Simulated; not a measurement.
# What other settings do to the phonons of BiSb (model cell, started as CsCl type)

Which inputs matter for the phonons of BiSb (model cell, started as CsCl type), and which break the run?

Program: an electronic-structure code. Level of theory: DFT PBEsol, scalar-relativistic, plane waves, norm-conserving pseudopotentials. Results are calculated unless marked as measured.

The structure was built from a prototype and need not be the compound's stable phase.

## Step 1: The starting structure

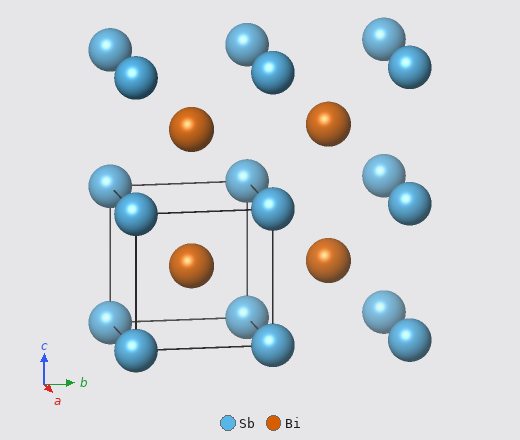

The cell as given, slightly off an axis (antimony blue, bismuth orange). 1×2×2 cells are drawn. Some periodic images of atoms are drawn too.

## Step 2: Modes at Γ

The cell comes from relaxations at this level that are not shown. The zone centre comes first: it holds the modes that light can see, as far as symmetry allows. No field response is asked, since the mesh shows no gap.

Contents of input.yaml:

```yaml
crystal:
  lattice:
    - [3.8259004573, 0.0, 0.0]
    - [0.0, 3.8259004573, 0.0]
    - [0.0, 0.0, 3.8259004573]
  atoms:
    - { symbol: Sb, position: [0.0, 0.0, 0.0] }
    - { symbol: Bi, position: [0.5, 0.5, 0.5] }
kpoints:
  mp_grid: { grid: [12, 12, 12] }
hamiltonian:
  xc: pbesol
  pseudopotentials: { kind: nc }
scf:
  occupations: { method: methfessel_paxton, width: 0.15 }
output:
  eigenvalues: true
phonons:
  method: dfpt
```

On the command line:

```sh
> dft run input.yaml --threads 4 --pin off --max-ram 7168MiB --backend cpu --events-out ev --progress --plain --runs-dir out
```

Numbers of over 12 decimals in the logs are rounded to 6 here.

Log:

```text
Engine: dft, aarch64-unknown-linux-gnu
Pseudopotentials: kind: nc
Pseudopotential: Sb, nc, valence charge 15, recommended cutoff 1088.45545 eV (normal), Sb.nc.paw (PseudoDojo's, or run here from an input of PseudoDojo's: the run reads no file of this project's for it)
Pseudopotential: Bi, nc, valence charge 15, recommended cutoff 897.975746 eV (normal), Bi.nc.paw (PseudoDojo's, or run here from an input of PseudoDojo's: the run reads no file of this project's for it)
Functional definition: PBEsol
  exchange = pbesol_x
  correlation = pbesol_c
Crystal: 2 atoms, lattice volume = 56.002 Å³
Basis set: ecut = 1088.45545 eV, 4553 PW (Γ), exchange–correlation on 90×90×90 points (8 copies of the dense FFT grid, shifted against one another)
Bands: 19, of which v1, the nominal top of the filled ones, is band 15 counted from 1 (14 counted from 0)
Symmetry: 48 space group operations
k-points: 196 of 1728 (irreducible under 8 space group operations, time reversal used)
Non-local potential: Sb, projectors of the file, l = 0: 2, l = 1: 2, l = 2: 2, l = 3: 2
Non-local potential: Bi, projectors of the file, l = 0: 2, l = 1: 2, l = 2: 2, l = 3: 2
Initial density: superposition of atomic densities (chi_scale 0.1, normalization cell, long waves kept (reshape's long-wave potential 0.00 eV rms))
Initial wavefunctions: pseudopotential atomic-orbital guess
Functional: x = pbesol(κ = 0.804, μ = 0.123457), c = pbesol(β = 0.046)
SCF iter   1: F=—  HF=-4692.173692 eV  |F-HF|=—  |Δ(HF+E_count)|=         —  Δρ=1.03e-2  dr2=8.65e-2  ethr=3.10e-3  ⟨swp⟩=5.0  Hψ=16866  notcnv=0
preconditioner: auto → Kerker (q_TF=auto, 2.459 Å⁻¹)  [metal: Δε(μ)=0.012 eV  Ē_g=9.034 eV  σ=0.150 eV  W_gap=0.07  n_scr=18 (ndim 8)  ℏωp=15.7 eV  f_vac=0.000  D(μ)=1.36/eV (n_scr^D=6)]
SCF iter   2: F=—  HF=-4692.160065 eV  |F-HF|=—  |Δ(HF+E_count)|=   1.36e-2  S|Δr|=    0.00e0  Δρ=6.65e-3  dr2=3.51e-2  ethr=2.88e-4  ⟨swp⟩=1.2  Hψ=5344  notcnv=0
SCF iter   3: F=—  HF=-4692.150389 eV  |F-HF|=—  |Δ(HF+E_count)|=   9.68e-3  S|Δr|=    0.00e0  Δρ=1.07e-3  dr2=3.79e-4  ethr=1.17e-4  ⟨swp⟩=2.9  Hψ=6607  notcnv=0
SCF iter   4: F=—  HF=-4692.150321 eV  |F-HF|=—  |Δ(HF+E_count)|=   6.76e-5  S|Δr|=    0.00e0  Δρ=3.74e-4  dr2=2.44e-5  ethr=1.26e-6  ⟨swp⟩=2.1  Hψ=6541  notcnv=0
SCF iter   5: F=—  HF=-4692.150313 eV  |F-HF|=—  |Δ(HF+E_count)|=   8.53e-6  S|Δr|=    0.00e0  Δρ=6.57e-5  dr2=2.02e-6  ethr=8.12e-8  ⟨swp⟩=2.0  Hψ=5457  notcnv=0
SCF iter   6: F=—  HF=-4692.150265 eV  |F-HF|=—  |Δ(HF+E_count)|=   4.82e-5  S|Δr|=    0.00e0  Δρ=1.29e-5  dr2=8.00e-8  ethr=6.75e-9  ⟨swp⟩=2.6  Hψ=6073  notcnv=0
SCF iter   7: F=—  HF=-4692.150265 eV  |F-HF|=—  |Δ(HF+E_count)|=   1.47e-8  S|Δr|=    0.00e0  Δρ=2.15e-6  dr2=1.61e-9  ethr=2.67e-10  ⟨swp⟩=2.2  Hψ=5130  notcnv=0
SCF iter   8: F=—  HF=-4692.150265 eV  |F-HF|=—  |Δ(HF+E_count)|=  2.93e-10  S|Δr|=    0.00e0  Δρ=5.61e-7  dr2=7.89e-11  ethr=5.36e-12  ⟨swp⟩=2.2  Hψ=6598  notcnv=0
SCF iter   9: F=-4692.150265 eV  HF=-4692.150265 eV  |F-HF|=9.09e-13  |Δ(HF+E_count)|=  2.36e-11  S|Δr|=    0.00e0  Δρ=8.95e-8  dr2=1.69e-12  ethr=1.00e-12  ⟨swp⟩=9.4  Hψ=24743  notcnv=0
SCF 1 converged in 9 iterations: F = -4692.150265 eV  dr2 = 1.69e-12
DFPT response loops at Γ: preconditioner auto → Kerker (q_TF=auto, 2.459 Å⁻¹) (partly filled bands, converged f_vac=0.000); β = 1.00, the filter's whole step (`scf.mixing.beta` (0.50) is not read by the response loops under this deck's `scf.mixing.preconditioner`; to damp them name `kerker` or `kerker_dos`, under which they read `scf.mixing.beta`, and type it under 1.00, their step now; both keys bind the ground state too); Broyden in place of MSR1
SCF converged after 9 iterations
Stability not checked: this state was not tested for a lower state beside it, because cold or Methfessel-Paxton smearing, or corrected tetrahedra, fill the levels in a way that the test cannot read (fill_not_monotonic; see scf.lower_state_search)
Free energy (F): -4692.150265 eV
Harris-Foulkes:  -4692.150265 eV  (|F-HF|=9.09e-13)
Internal energy: -4692.148934 eV  (E = F + TS)
E sigma→0 (E₀):  -4692.149932 eV
Entropy (-TS):   -0.001330 eV (-0.665 meV/atom)
Fermi energy:    12.431196 eV
--- Per-component energies (eV) ---
  E_band       = -203.150793
  E_kinetic    = 2513.472252
  E_local      = -2152.204388  (includes V_loc(G=0)·N_el)
  E_nonlocal   = -1717.361913
  E_hartree    = 934.993229
  E_xc         = -1189.204711
  E_vxc        = -717.043171  (∫ρ·V_xc dr)
  E_ewald      = -3081.843403
  E_smearing   = -0.001330  (= −TS)
  E_closure    = -0.000000  (closes the sum)
  Σ components = -4692.150265   (vs F -4692.150265, Δ=0.00e0)
--- Band table (eV; the first three rows and the last of 196) ---
  k-point 0: bands = [... 11 lower, 5.6212, 10.4567, 10.4567, 10.4567, 15.6612, 15.6612, 17.9811, 17.9811]
  k-point 1: bands = [... 11 lower, 5.4406, 10.3739, 10.5384, 10.5384, 15.7181, 16.1196, 17.4956, 17.7369]
  k-point 2: bands = [... 11 lower, 4.9287, 10.2835, 10.7819, 10.7819, 15.8889, 16.3845, 17.0722, 17.0722]
  k-point 195: bands = [... 11 lower, 4.4924, 9.7384, 9.7384, 9.7384, 9.8207, 9.8207, 9.8207, 28.0341]
--- Phonons (Γ-DFPT): 2 representative perturbations + reference, on 196 of 1728 k-points (Σ response iterations 6) ---
  k mesh reduced under 8 symmetry operations, with k and −k counted as one. Each operation leaves every solved perturbation unchanged. A smaller set is not used because it would not reduce the number of displacements times k-points to solve
  ASR residual: 1.333e-4 → 0.000e0 eV/Å²; symmetrization residual: 3.594e-5 eV/Å²
  ASR residual per site (eV/Å²): 1.33e-4 1.66e-5
  Γ frequencies (cm⁻¹): 0.00 0.00 0.00 62.50 62.50 62.50
  non-analytic LO–TO correction: not included (Born effective charges unavailable; polar crystals: no LO–TO splitting at Γ)
```

It took 52 s on 4 threads of Arm Neoverse V2, shared host; peak memory 2.8 GiB.

This step gave:

```
volume per atom                                         : 28.00 Å³
gap on the k-mesh                                       : 0 eV
sum-rule residual before enforcement                    : 1.33e-4 eV/Å²
point group                                             : m-3m
highest optical mode at the zone centre (no LO-TO term) : 62.5 cm⁻¹
lowest optical zone-centre mode                         : 62.5 cm⁻¹
```

Patterns of degenerate modes are one choice out of their space. The modes at Γ (shares of kinetic energy by element, %):

```
mode  frequency (cm⁻¹)  symmetry  Sb %  Bi %
   1               0.0  acoustic    37    63
   2               0.0  acoustic    37    63
   3               0.0  acoustic    37    63
   4              62.5       T1u    63    37
   5              62.5       T1u    63    37
   6              62.5       T1u    63    37
```

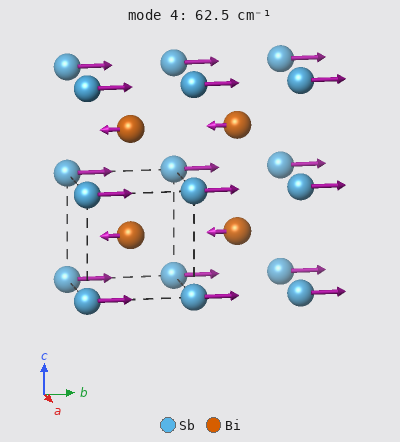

Displacement patterns of mode 4 at Γ; arrows are exaggerated. 1×2×2 cells are drawn. Some periodic images of atoms are drawn too.

Before it was imposed, the acoustic sum rule was missed by 1.3e-4 eV/Å². Small misses are needed for a sound result but don't prove that mesh and cutoff are converged. The lowest optical mode is real, 62.5 cm⁻¹.

## Step 3: Response at finite wavevector

Stability and thermal properties need the whole zone. Linear response on a 4×4×4 q mesh gives force constants as far as a supercell of that size would.

input.yaml: that of step 2 with these lines changed.

```diff
@@ -19 +19,8 @@
   method: dfpt
+  qmesh: [4, 4, 4]
+  temperatures: { t_max: 1000, t_step: 50 }
+  qpath:
+    path:
+      - [[0.0, 0.0, 0.0], [0.0, 0.5, 0.0], [0.5, 0.5, 0.0], [0.0, 0.0, 0.0], [0.5, 0.5, 0.5], [0.0, 0.5, 0.0]]
+      - [[0.5, 0.5, 0.5], [0.5, 0.5, 0.0]]
+    npoints: 10
```

Log:

```text
[...]
Crystal: 2 atoms, lattice volume = 56.002 Å³
Basis set: ecut = 1088.45545 eV, 4553 PW (Γ), exchange–correlation on 90×90×90 points (8 copies of the dense FFT grid, shifted against one another)
Bands: 19, of which v1, the nominal top of the filled ones, is band 15 counted from 1 (14 counted from 0)
Symmetry: 48 space group operations
k-points: 84 of 1728
[...]
SCF iter   1: F=—  HF=-4692.173696 eV  |F-HF|=—  |Δ(HF+E_count)|=         —  Δρ=1.03e-2  dr2=8.66e-2  ethr=3.10e-3  ⟨swp⟩=5.1  Hψ=7251  notcnv=0
[...]
SCF iter   9: F=-4692.150265 eV  HF=-4692.150265 eV  |F-HF|=1.82e-12  |Δ(HF+E_count)|=  2.64e-11  S|Δr|=    0.00e0  Δρ=7.55e-8  dr2=1.20e-12  ethr=1.00e-12  ⟨swp⟩=9.3  Hψ=10487  notcnv=0
SCF 1 converged in 9 iterations: F = -4692.150265 eV  dr2 = 1.20e-12
[...]
iter 1 solved again at ethr=2.67e-8 eV; its pass at ethr=3.10e-3 eV (dr2=8.01e-6 eV) is discarded
SCF iter   1: F=—  HF=-4692.150312 eV  |F-HF|=—  |Δ(HF+E_count)|=         —  Δρ=2.83e-7  dr2=3.66e-11  ethr=2.67e-8  ⟨swp⟩=5.4  Hψ=14111  notcnv=0
eigensolver tolerance schedule: the retry pair's looser diagonalisation over-reported the residual by 219113.42 of it (diagonalisation noise at an unbounded share of the residual, at the tolerance the schedule requests for it); recorded, not acted on — ethr = c·dr2/N_el stays at c = 1.0e-1
[...]
SCF iter   2: F=—  HF=-4692.150265 eV  |F-HF|=—  |Δ(HF+E_count)|=   4.75e-5  S|Δr|=    0.00e0  Δρ=1.41e-7  dr2=5.15e-12  ethr=1.00e-12  ⟨swp⟩=5.9  Hψ=10541  notcnv=0
SCF iter   3: F=-4692.150265 eV  HF=-4692.150265 eV  |F-HF|=9.09e-13  |Δ(HF+E_count)|=  4.55e-12  S|Δr|=    0.00e0  Δρ=9.75e-8  dr2=2.64e-12  ethr=1.00e-12  ⟨swp⟩=1.0  Hψ=3528  notcnv=0
SCF 2 converged in 3 iterations: F = -4692.150265 eV  dr2 = 2.64e-12
phonons: the bands overlap, so this run is a metal and interpolates without the dipole-dipole term. If the crystal is really an insulator or semiconductor, its LO-TO splitting is missing
NSCF: frozen V_eff on 84 k-points
WARN: eigensolver did not converge in 20 slots of this pass, the one above among them; of largest residual over every band (k=82): 1 band(s) unlocked (lowest unlocked band 18, counted from 0; max residual 1.71e-3 eV among the unlocked bands, 1.71e-3 eV over every band); of lowest unlocked band (k=8): band 18
[...]
DFPT response loops at q = (0, 0, 0) (fractional): preconditioner auto → Kerker (q_TF=auto, 2.459 Å⁻¹) (partly filled bands, converged f_vac=0.000); β = 1.00, the filter's whole step (`scf.mixing.beta` (0.50) is not read by the response loops under this deck's `scf.mixing.preconditioner`; to damp them name `kerker` or `kerker_dos`, under which they read `scf.mixing.beta`, and type it under 1.00, their step now; both keys bind the ground state too); Broyden in place of MSR1
[...]
phonons.qmesh, q = [0.0000, 0.2500, 0.2500]: its response loops start from zero, take more passes and end by a threshold: the memory limit or budget leaves too little room for the subspace of the ground state's own states beside the solves, or none could be made (phonons.method)
[...]
SCF converged after 9 iterations
[...]
Free energy (F): -4692.150265 eV
[...]
Internal energy: -4692.148934 eV  (E = F + TS)
E sigma→0 (E₀):  -4692.149932 eV
Entropy (-TS):   -0.001330 eV (-0.665 meV/atom)
Fermi energy:    12.431196 eV
[...]
--- Band table (eV; the first three rows and the last of 84) ---
  k-point 0: bands = [... 11 lower, 5.6212, 10.4567, 10.4567, 10.4567, 15.6612, 15.6612, 17.9811, 17.9811]
  k-point 1: bands = [... 11 lower, 5.4406, 10.3739, 10.5384, 10.5384, 15.7181, 16.1196, 17.4956, 17.7369]
  k-point 2: bands = [... 11 lower, 4.9287, 10.2835, 10.7819, 10.7819, 15.8889, 16.3845, 17.0722, 17.0722]
  k-point 83: bands = [... 11 lower, 4.4924, 9.7384, 9.7384, 9.7384, 9.8207, 9.8207, 9.8207, 28.0341]
--- Phonons (Γ-DFPT): 2 representative perturbations + reference (Σ response iterations 5) ---
  ASR residual: 9.037e-5 → 0.000e0 eV/Å²; symmetrization residual: 1.563e-5 eV/Å²
  ASR residual per site (eV/Å²): 9.04e-5 2.25e-5
  Γ frequencies (cm⁻¹): 0.00 0.00 0.00 62.50 62.50 62.50
--- Phonons (arbitrary-q DFPT): 10 irreducible q on the 4×4×4 mesh ---
  q = [0.0000, 0.0000, 0.0000] (star 1, of the zone-centre solve; hermiticity 2.83e-5, symmetrization 7.76e-14): -0.00 0.00 0.00 62.50 62.50 62.50
  q = [0.0000, 0.0000, 0.2500] (star 6, 4 solved perturbations in 1848 linear systems a pass and spin channel, the states on 588 of 1728 k-point pairs; hermiticity 6.71e-6, symmetrization 3.49e-12, the responses' own estimated error 2.1e-4 eV/Å²): 33.11 33.11 52.16 58.65 58.65 65.55
[...]
q = [0.0000, 0.2500, -0.5000] (star 12, 6 solved perturbations on 588 of 1728 k-point pairs; hermiticity 6.16e-7, symmetrization 1.06e-13, the responses' own estimated error 2.0e-4 eV/Å²): 16.50 27.62 35.58 37.80 75.46 83.73
[...]
sum rule: each row above includes the acoustic sum rule's correction from the zone centre's row sums; it moved no ω² by more than (0.45 cm⁻¹)²
  mesh force constants: q→R imaginary residual 3.20e-18; ASR residual 9.037e-5 → 0.000e0 eV/Å²; symmetrization residual 5.551e-16 eV/Å²
  interpolated dispersion: 62 rows × 6 modes
  density of states and harmonic sums: on the 16×16×16 q-mesh, interpolated from the force constants of a 4×4×4 supercell (no non-analytic term)
  largest difference from the sums on the solved wave vectors: F 3.02e-2 eV, S 3.94e-5 and C_V 9.37e-6 eV/K
  zero-point energy: 0.018468 eV/cell   skipped modes (ω ≤ 0): 48, of them read as no rigid motion or as one in doubt: 45 (2.476e-1 modes/cell left out, lowest -43.48 cm⁻¹)   left out of the sums: 4.14e-2 of the cell's modes: C_V's classical limit lies that fraction below 3 k_B per atom; for a crystal, a wire or a layer, F and S can be off by more, and a phonons.interpolated_qmesh denser along its periods is the remedy for the sampling
```

Run time: 43 min. Hardware: 4 threads; peak memory 6.2 GiB; 2.9 h of CPU time.

This step gave:

```yaml
sum_rule_residual_before_enforcement: 9.04e-5 eV/Å²
lowest_frequency_on_the_path: -43.48 cm⁻¹
highest_frequency_on_the_path_or_at_a_solved_wavevector: 95.91 cm⁻¹
lowest_mode_on_the_q_mesh_acoustic_modes_at_gamma_apart: -43.48 cm⁻¹
```

Frequencies (cm⁻¹) solved at each irreducible wavevector; negative means imaginary. Frequencies by wavevector, by row:

```
q in reciprocal lattice units  star  mode 1  mode 2  mode 3  mode 4  mode 5  mode 6
                        0 0 0     1       0       0       0    62.5    62.5    62.5
                     0 0 0.25     6    33.1    33.1    52.2    58.6    58.6    65.5
                     0 0 -0.5     3    38.3    38.3    54.9    54.9    71.8      94
                  0 0.25 0.25    12    19.6    27.4    36.1    39.7    45.5    75.9
                  0 0.25 -0.5    12    16.5    27.6    35.6    37.8    75.5    83.7
                  0 -0.5 -0.5     3   -43.5   -34.3    24.1    24.1    75.8    75.8
               0.25 0.25 0.25     8    25.9      41      41    72.2    72.3    72.3
               0.25 0.25 -0.5    12    21.5    31.1    57.5    73.5    73.6    83.8
               0.25 -0.5 -0.5     6    45.4    45.4      46    60.4    74.1    74.1
               -0.5 -0.5 -0.5     1    74.1    74.1    74.1    95.9    95.9    95.9
```

Symmetry leaves 10 wavevectors to solve. The lowest mode among them, the acoustic zeros apart, lies at q = (0, -0.5, -0.5) and is imaginary, 43.5i cm⁻¹, so the energy falls along it.

[end of part 1 of 2]

[Logs are printed without paths, hosts, clocks, repeated set-up lines and the standing remarks that a program may print on its own settings, such as how far it seeks lower states.]

[Hosts, paths, dates, database ids (printed as entryN), source tags and the programs' standing remarks are cut or masked in the printed files.]
